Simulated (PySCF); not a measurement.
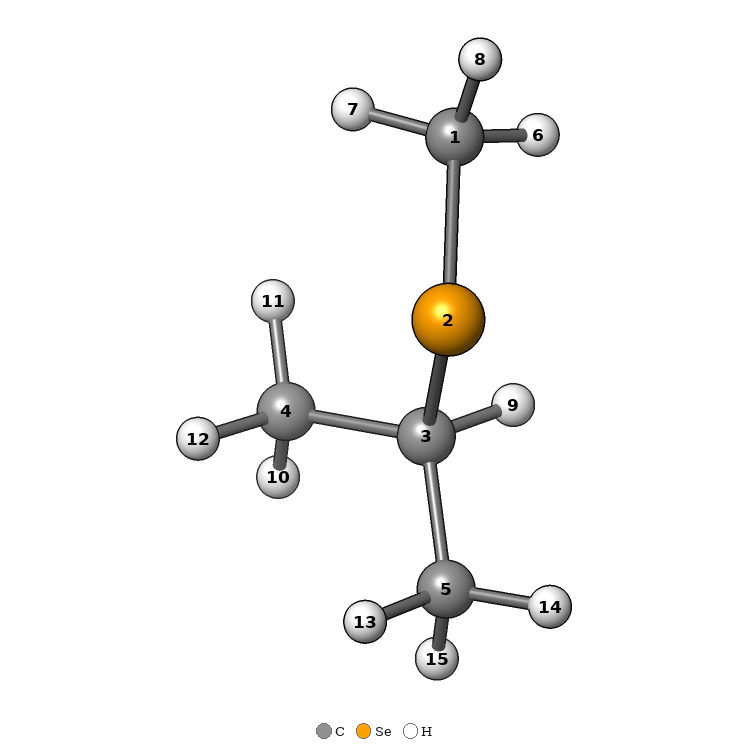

Computed geometry: PBE0-D3(BJ)/def2-SVP optimisation. No frequency run is at hand to confirm it as a minimum.

What are the angles C1–Se2–C3, Se2–C1–H6, Se2–C1–H7, Se2–C1–H8, Se2–C3–C4, C3–C4–H10, C3–C4–H11, C3–C4–H12, C3–C5–H14, C3–C5–H15, C4–C3–C5, C4–C3–H9?

| angle | degrees |
| --- | --- |
| C1–Se2–C3 | 98.1 |
| Se2–C1–H6 | 110.5 |
| Se2–C1–H7 | 111.7 |
| Se2–C1–H8 | 106.9 |
| Se2–C3–C4 | 112.2 |
| C3–C4–H10 | 110.3 |
| C3–C4–H11 | 112.1 |
| C3–C4–H12 | 110.8 |
| C3–C5–H14 | 111.7 |
| C3–C5–H15 | 110.2 |
| C4–C3–C5 | 112.4 |
| C4–C3–H9 | 109.8 |

The PBE0-D3(BJ)/def2-SVP geometry optimisation behind this (15 atoms in its input) took 48 s on one thread (processor not recorded).
